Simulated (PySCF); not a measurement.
# Molecular dynamics, with input and output: As2

System: As2, SMILES [As]#[As].
Method: HF/Sapporo-DZP, RHF, sfX2C (PySCF 2.14.0).

The geometry comes from this level: PBE0-D4/def2-TZVP. Figures and captions count atoms from 1; the log counts them from 0 in places.

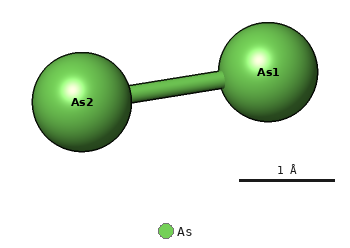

The starting structure (ball-and-stick view, seen at a tilt; atoms are numbered from 1 in the order of the input). Bond lengths as drawn: As–As 2.09 Å.

### The input (calc.py)
```python
import numpy
from pyscf import gto
from pyscf import md

mol = gto.M(
    atom='''
As     0.000000     0.000000     0.004687
As     0.000000     0.000000     3.952343
''',
    charge=0,
    verbose=0,
    unit='bohr',
    basis='sapporo-dzp',
    max_memory=1860,
)

myscf = mol.RHF()
myscf = myscf.sfx2c1e()
veloc = md.distributions.MaxwellBoltzmannVelocity(mol, T=200, rng=numpy.random.default_rng(191))
frames = []
dyn = md.integrators.VelocityVerlet(myscf.nuc_grad_method().as_scanner(), dt=41.3, steps=25, veloc=veloc, incore_anyway=True, frames=frames)
dyn.run()
print('time (au)  E_pot  E_kin  E_tot')
for f in frames:
    print('%8.1f %15.8f %12.8f %15.8f' % (f.time, f.epot, f.ekin, f.etot))
```

Machine: 1 thread of AMD EPYC (Zen 5), 16 GiB of memory available, shared host.

Launched with:
```bash
OMP_NUM_THREADS=1 python calc.py
```

### The program's output
```
x                y                z
0 As     0.0000000000     0.0000000000     0.0046870000
1 As     0.0000000000     0.0000000000     3.9523430000
         x                y                z
0 As     0.0000533403    -0.0000309580     0.0000737714
1 As    -0.0000352932     0.0000608448    -0.0000743621
         x                y                z
0 As     0.0022029541    -0.0012785674     0.0078472084
1 As    -0.0014576077     0.0025128892     3.9491583976
         x                y                z
0 As     0.0000533380    -0.0000309557     0.0000789454
1 As    -0.0000352909     0.0000608424    -0.0000795360
         x                y                z
0 As     0.0044057223    -0.0025569423     0.0112078873
1 As    -0.0029150296     0.0050255859     3.9457733248
         x                y                z
0 As     0.0000533319    -0.0000309494     0.0000834547
1 As    -0.0000352848     0.0000608361    -0.0000840453
         x                y                z
0 As     0.0066081708    -0.0038349860     0.0147405655
1 As    -0.0043721317     0.0075379514     3.9422162526
         x                y                z
0 As     0.0000533233    -0.0000309404     0.0000872519
1 As    -0.0000352761     0.0000608271    -0.0000878426
         x                y                z
0 As     0.0088102236    -0.0051126198     0.0184148975
1 As    -0.0058288381     0.0100499071     3.9385175266
         x                y                z
0 As     0.0000533135    -0.0000309303     0.0000902941
1 As    -0.0000352664     0.0000608170    -0.0000908847
         x                y                z
0 As     0.0110118673    -0.0063898300     0.0221988577
1 As    -0.0072851355     0.0125614390     3.9347091725
         x                y                z
0 As     0.0000533043    -0.0000309207     0.0000925432
1 As    -0.0000352571     0.0000608075    -0.0000931338
         x                y                z
0 As     0.0132131552    -0.0076666716     0.0260589625
1 As    -0.0087410770     0.0150726025     3.9308246736
         x                y                z
0 As     0.0000532971    -0.0000309133     0.0000939669
1 As    -0.0000352500     0.0000608001    -0.0000945575
         x                y                z
0 As     0.0154142103    -0.0089432722     0.0299605217
1 As    -0.0101967858     0.0175835248     3.9268987205
         x                y                z
0 As     0.0000532939    -0.0000309099     0.0000945394
1 As    -0.0000352467     0.0000607967    -0.0000951301
         x                y                z
0 As     0.0176152274    -0.0102198333     0.0338679178
1 As    -0.0116524566     0.0200944078     3.9229669305
         x                y                z
0 As     0.0000532962    -0.0000309123     0.0000942421
1 As    -0.0000352490     0.0000607991    -0.0000948327
         x                y                z
0 As     0.0198164735    -0.0114966316     0.0377449157
1 As    -0.0131083563     0.0226055279     3.9190655386
         x                y                z
0 As     0.0000533058    -0.0000309223     0.0000930639
1 As    -0.0000352587     0.0000608090    -0.0000936546
         x                y                z
0 As     0.0220182866    -0.0127740172     0.0415549992
1 As    -0.0145648230     0.0251172353     3.9152310611
         x                y                z
0 As     0.0000533245    -0.0000309417     0.0000910026
1 As    -0.0000352773     0.0000608284    -0.0000915933
         x                y                z
0 As     0.0242210748    -0.0140524128     0.0452617323
1 As    -0.0160222648     0.0276299526     3.9114999340
         x                y                z
0 As     0.0000533538    -0.0000309721     0.0000880647
1 As    -0.0000353067     0.0000608588    -0.0000886554
         x                y                z
0 As     0.0264253123    -0.0153323095     0.0488291438
1 As    -0.0174811561     0.0301441712     3.9079081285
         x                y                z
0 As     0.0000533954    -0.0000310151     0.0000842663
1 As    -0.0000353483     0.0000609018    -0.0000848570
         x                y                z
0 As     0.0286315337    -0.0166142610     0.0522221287
1 As    -0.0189420311     0.0326604445     3.9044907497
         x                y                z
0 As     0.0000534505    -0.0000310722     0.0000796334
1 As    -0.0000354034     0.0000609590    -0.0000802240
         x                y                z
0 As     0.0308403263    -0.0178988757     0.0554068615
1 As    -0.0204054773     0.0351793810     3.9012816229
         x                y                z
0 As     0.0000535204    -0.0000311446     0.0000742020
1 As    -0.0000354733     0.0000610313    -0.0000747927
         x                y                z
0 As     0.0330523181    -0.0191868040     0.0583512161
1 As    -0.0218721227     0.0377016311     3.8983128743
         x                y                z
0 As     0.0000536059    -0.0000312331     0.0000680184
1 As    -0.0000355587     0.0000611198    -0.0000686090
         x                y                z
0 As     0.0352681709    -0.0204787313     0.0610251804
1 As    -0.0233426292     0.0402278802     3.8956145160
         x                y                z
0 As     0.0000537076    -0.0000313385     0.0000611386
1 As    -0.0000356605     0.0000612252    -0.0000617292
         x                y                z
0 As     0.0374885683    -0.0217753657     0.0634012616
1 As    -0.0248176802     0.0427588364     3.8932140409
         x                y                z
0 As     0.0000538261    -0.0000314612     0.0000536282
1 As    -0.0000357789     0.0000613479    -0.0000542189
         x                y                z
0 As     0.0397142041    -0.0230774259     0.0654548703
1 As    -0.0262979696     0.0452952184     3.8911360382
         x                y                z
0 As     0.0000539612    -0.0000316012     0.0000455619
1 As    -0.0000359141     0.0000614879    -0.0000461526
         x                y                z
0 As     0.0419457654    -0.0243856235     0.0671646758
1 As    -0.0277841846     0.0478377378     3.8894018388
         x                y                z
0 As     0.0000541127    -0.0000317581     0.0000370224
1 As    -0.0000360656     0.0000616449    -0.0000376131
         x                y                z
0 As     0.0441839170    -0.0257006469     0.0685129232
1 As    -0.0292769898     0.0503870831     3.8880291974
         x                y                z
0 As     0.0000542799    -0.0000319313     0.0000280996
1 As    -0.0000362328     0.0000618180    -0.0000286903
         x                y                z
0 As     0.0464292851    -0.0270231451     0.0694857027
1 As    -0.0307770116     0.0529439030     3.8870320239
         x                y                z
0 As     0.0000544616    -0.0000321194     0.0000188891
1 As    -0.0000364144     0.0000620061    -0.0000194798
         x                y                z
0 As     0.0486824421    -0.0283537105     0.0700731648
1 As    -0.0322848223     0.0555087903     3.8864201679
         x                y                z
0 As     0.0000546562    -0.0000323211     0.0000094912
1 As    -0.0000366091     0.0000622078    -0.0000100818
         x                y                z
0 As     0.0509438907    -0.0296928641     0.0702696739
1 As    -0.0338009245     0.0580822656     3.8861992648
         x                y                z
0 As     0.0000548621    -0.0000325343     0.0000000089
1 As    -0.0000368150     0.0000624210    -0.0000005995
         x                y                z
0 As     0.0532140499    -0.0310410397     0.0700738970
1 As    -0.0353257373     0.0606647631     3.8863706477
         x                y                z
0 As     0.0000550769    -0.0000327567    -0.0000094533
1 As    -0.0000370297     0.0000626434     0.0000088627
time (au)  E_pot  E_kin  E_tot
     0.0  -4507.22243923   0.00134684  -4507.22109240
    41.3  -4507.22254775   0.00145511  -4507.22109264
    82.6  -4507.22264820   0.00155534  -4507.22109286
   123.9  -4507.22273703   0.00164395  -4507.22109307
   165.2  -4507.22281097   0.00171772  -4507.22109325
   206.5  -4507.22286723   0.00177383  -4507.22109340
   247.8  -4507.22290354   0.00181003  -4507.22109351
   289.1  -4507.22291830   0.00182474  -4507.22109357
   330.4  -4507.22291068   0.00181711  -4507.22109357
   371.7  -4507.22288064   0.00178711  -4507.22109353
   413.0  -4507.22282903   0.00173560  -4507.22109343
   454.3  -4507.22275752   0.00166425  -4507.22109328
   495.6  -4507.22266866   0.00157559  -4507.22109307
   536.9  -4507.22256573   0.00147289  -4507.22109283
   578.2  -4507.22245266   0.00136010  -4507.22109256
   619.5  -4507.22233391   0.00124165  -4507.22109226
   660.8  -4507.22221427   0.00112231  -4507.22109196
   702.1  -4507.22209865   0.00100699  -4507.22109166
   743.4  -4507.22199188   0.00090050  -4507.22109138
   784.7  -4507.22189849   0.00080735  -4507.22109114
   826.0  -4507.22182248   0.00073155  -4507.22109093
   867.3  -4507.22176715   0.00067636  -4507.22109078
   908.6  -4507.22173490   0.00064420  -4507.22109070
   949.9  -4507.22172714   0.00063646  -4507.22109068
   991.2  -4507.22174421   0.00065349  -4507.22109072
```

### Trajectory as extended XYZ (Å, eV, eV/Å), 25 frames, from step=0 to step=24
```
2
Properties=species:S:1:pos:R:3 step=0 time_fs=0.0 energy=-122647.77069
As    0.0000    0.0000    0.0025
As    0.0000    0.0000    2.0915
2
Properties=species:S:1:pos:R:3 step=1 time_fs=1.0 energy=-122647.77364
As    0.0012   -0.0007    0.0042
As   -0.0008    0.0013    2.0898
2
Properties=species:S:1:pos:R:3 step=2 time_fs=2.0 energy=-122647.77638
As    0.0023   -0.0014    0.0059
As   -0.0015    0.0027    2.0880
2
Properties=species:S:1:pos:R:3 step=3 time_fs=3.0 energy=-122647.77879
As    0.0035   -0.0020    0.0078
As   -0.0023    0.0040    2.0861
2
Properties=species:S:1:pos:R:3 step=4 time_fs=4.0 energy=-122647.78081
As    0.0047   -0.0027    0.0097
As   -0.0031    0.0053    2.0842
2
Properties=species:S:1:pos:R:3 step=5 time_fs=5.0 energy=-122647.78234
As    0.0058   -0.0034    0.0117
As   -0.0039    0.0066    2.0822
2
Properties=species:S:1:pos:R:3 step=6 time_fs=6.0 energy=-122647.78332
As    0.0070   -0.0041    0.0138
As   -0.0046    0.0080    2.0801
2
Properties=species:S:1:pos:R:3 step=7 time_fs=7.0 energy=-122647.78373
As    0.0082   -0.0047    0.0159
As   -0.0054    0.0093    2.0780
2
Properties=species:S:1:pos:R:3 step=8 time_fs=8.0 energy=-122647.78352
As    0.0093   -0.0054    0.0179
As   -0.0062    0.0106    2.0759
2
Properties=species:S:1:pos:R:3 step=9 time_fs=9.0 energy=-122647.78270
As    0.0105   -0.0061    0.0200
As   -0.0069    0.0120    2.0739
2
Properties=species:S:1:pos:R:3 step=10 time_fs=10.0 energy=-122647.78130
As    0.0117   -0.0068    0.0220
As   -0.0077    0.0133    2.0719
2
Properties=species:S:1:pos:R:3 step=11 time_fs=11.0 energy=-122647.77935
As    0.0128   -0.0074    0.0240
As   -0.0085    0.0146    2.0699
2
Properties=species:S:1:pos:R:3 step=12 time_fs=12.0 energy=-122647.77693
As    0.0140   -0.0081    0.0258
As   -0.0093    0.0160    2.0680
2
Properties=species:S:1:pos:R:3 step=13 time_fs=13.0 energy=-122647.77413
As    0.0152   -0.0088    0.0276
As   -0.0100    0.0173    2.0662
2
Properties=species:S:1:pos:R:3 step=14 time_fs=14.0 energy=-122647.77106
As    0.0163   -0.0095    0.0293
As   -0.0108    0.0186    2.0645
2
Properties=species:S:1:pos:R:3 step=15 time_fs=15.0 energy=-122647.76782
As    0.0175   -0.0102    0.0309
As   -0.0116    0.0200    2.0629
2
Properties=species:S:1:pos:R:3 step=16 time_fs=16.0 energy=-122647.76457
As    0.0187   -0.0108    0.0323
As   -0.0124    0.0213    2.0615
2
Properties=species:S:1:pos:R:3 step=17 time_fs=17.0 energy=-122647.76142
As    0.0198   -0.0115    0.0336
As   -0.0131    0.0226    2.0602
2
Properties=species:S:1:pos:R:3 step=18 time_fs=18.0 energy=-122647.75852
As    0.0210   -0.0122    0.0346
As   -0.0139    0.0240    2.0591
2
Properties=species:S:1:pos:R:3 step=19 time_fs=19.0 energy=-122647.75598
As    0.0222   -0.0129    0.0355
As   -0.0147    0.0253    2.0582
2
Properties=species:S:1:pos:R:3 step=20 time_fs=20.0 energy=-122647.75391
As    0.0234   -0.0136    0.0363
As   -0.0155    0.0267    2.0575
2
Properties=species:S:1:pos:R:3 step=21 time_fs=21.0 energy=-122647.75240
As    0.0246   -0.0143    0.0368
As   -0.0163    0.0280    2.0569
2
Properties=species:S:1:pos:R:3 step=22 time_fs=22.0 energy=-122647.75152
As    0.0258   -0.0150    0.0371
As   -0.0171    0.0294    2.0566
2
Properties=species:S:1:pos:R:3 step=23 time_fs=23.0 energy=-122647.75131
As    0.0270   -0.0157    0.0372
As   -0.0179    0.0307    2.0565
2
Properties=species:S:1:pos:R:3 step=24 time_fs=24.0 energy=-122647.75178
As    0.0282   -0.0164    0.0371
As   -0.0187    0.0321    2.0566
```

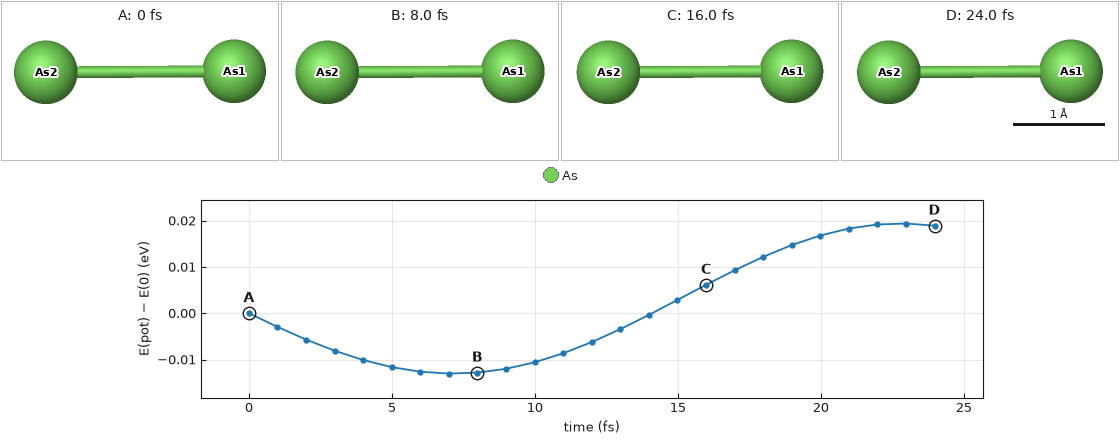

Frames of the molecular dynamics (ball-and-stick, seen on its broad side) above the curves, on which the letters mark them. The trajectory kept here has 25 frames over 23.976 fs. The potential energy ends 0.019 eV above its first value. After an unweighted best fit of the last frame on the first, the root-mean-square displacement is 0.03 Å.

### Results in brief

```json
{"quantity": "outcome", "value": "finished"}
{"quantity": "trajectory", "value": "25 frames kept, 23.976 fs"}
{"quantity": "basis functions (step not recorded)", "value": "54"}
{"quantity": "wall time", "value": "3.1 min"}
{"quantity": "peak memory", "value": "0.18 GiB"}
```

### Notes

So short a trajectory is not equilibrated.
